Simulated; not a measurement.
# C2H10AlNO: what the fields show

```xyz
15

Al   -1.1069    1.1135    0.4618
N     0.0216   -0.2625   -0.1504
C    -0.1927   -1.6429    0.2598
C     0.6635   -0.1831   -1.4541
H    -1.1656    2.3801   -0.5005
H    -2.2990    0.6589    1.4008
H     0.8532    0.7318    1.1077
O     0.4590    1.4880    1.6668
H    -0.8118   -2.2111   -0.4660
H    -0.7066   -1.6859    1.2333
H     0.7637   -2.1946    0.3600
H     0.0798   -0.6938   -2.2488
H     1.6667   -0.6555   -1.4487
H     0.7883    0.8665   -1.7663
H     0.9868    2.2906    1.5445
```

Computed with UKS B3LYP-D4/def2-SVP.

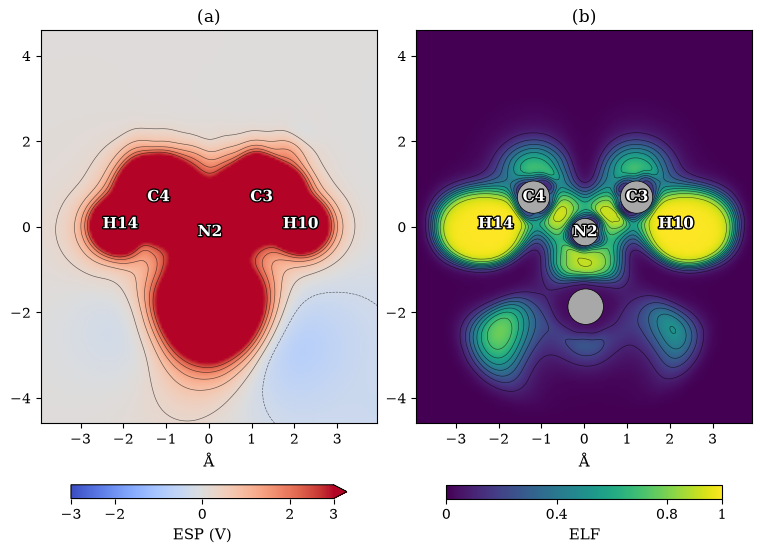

Figure 1. (a) molecular electrostatic potential; (b) electron localisation function on the plane of atoms N2, C3 and H10. Grey discs cover the atomic cores in the ELF map.

Describe what can be read from this map.

The section cuts through N, C and H sites. C–N (1.46 Å): the ELF peaks at about 0.95 between the atoms; a covalent bond. C–H (1.10 Å): the ELF climbs to about 1 towards the hydrogen, as it does in any bond to H (a covalent bond by its length). In this plane, outside the dense part of the molecule, the potential is most negative (−0.7 V) near H6, which lies off the plane.

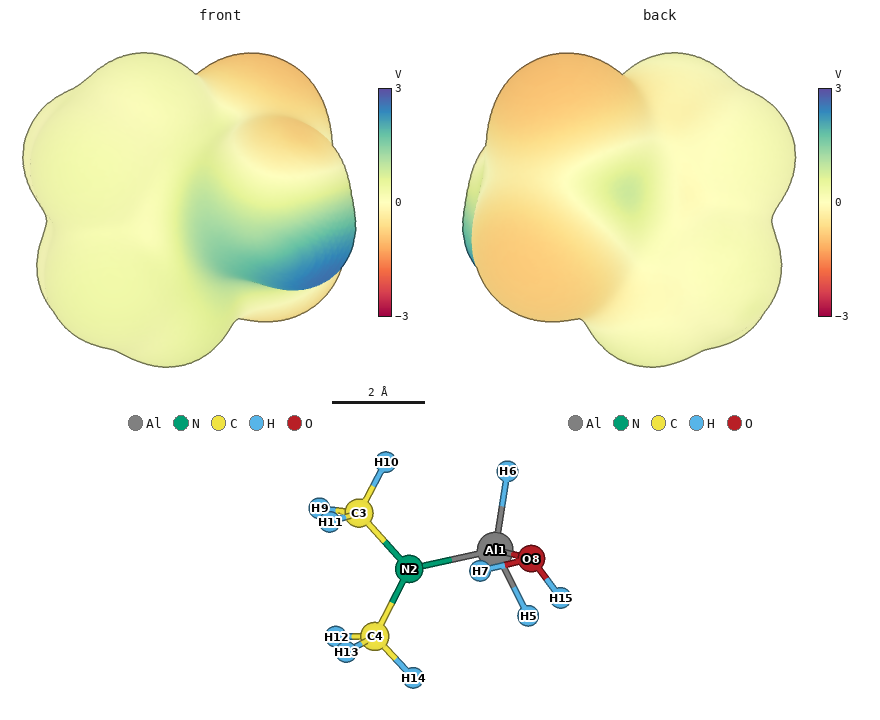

Figure 2. The molecular electrostatic potential painted on the density surface at 0.001 e/bohr³, seen from the front and from behind; the colour scale runs from red (negative) to blue (positive). The bare structure is drawn below in the same view.

Describe the electrostatic potential map.

The most negative region (about −0.9 V) lies over H6, the most positive (about +2.5 V) over H15.

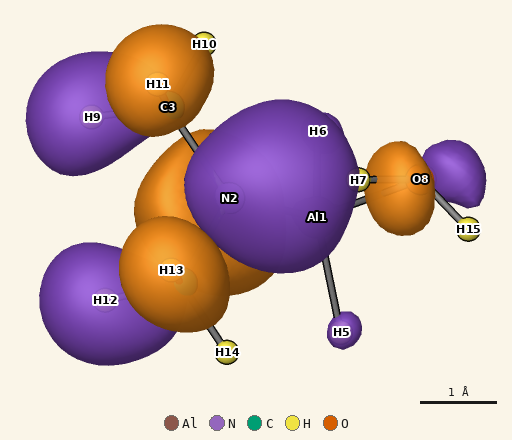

Figure 3. The HOMO at ±0.08 Å⁻³ᐟ² (orange and purple are the two phases), seen at a tilt.

Describe this orbital and give its energy.

Its weight (Hirshfeld) is mainly on N2 (about 50 %), C3 (about 10 %) and C4 (about 10 %). Its energy is −5.97 eV.

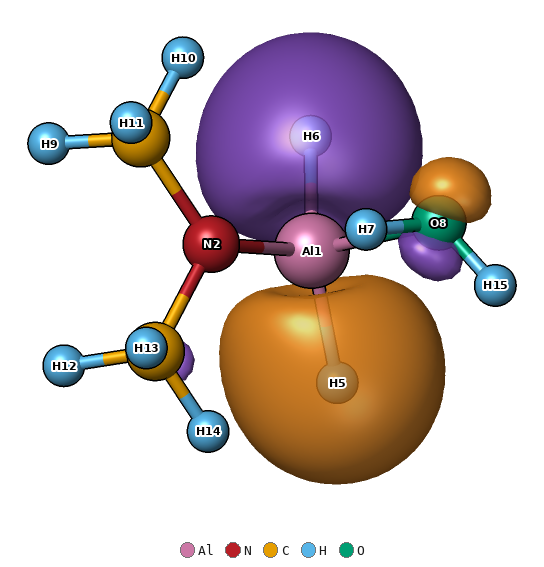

Figure 4. The HOMO−1 at ±0.1 Å⁻³ᐟ² (orange and purple are the two phases), seen at a tilt.

What is the character of this orbital?

By Hirshfeld shares it lies mainly on Al1 (about 35 %), H6 (about 30 %) and H5 (about 30 %). Its energy is −7.53 eV.

Cost: the B3LYP-D4/def2-SVP relaxation behind this (15 atoms in its input) took 62 s of wall time on 4 threads of Arm Neoverse N1, with a peak memory of 0.41 GiB. Launch command: `dft run input.yaml --threads 4 --pin off --max-ram 5120MiB --backend cpu --events-out ev --progress --plain --runs-dir out`. The host was shared with other jobs. The program was a development build.
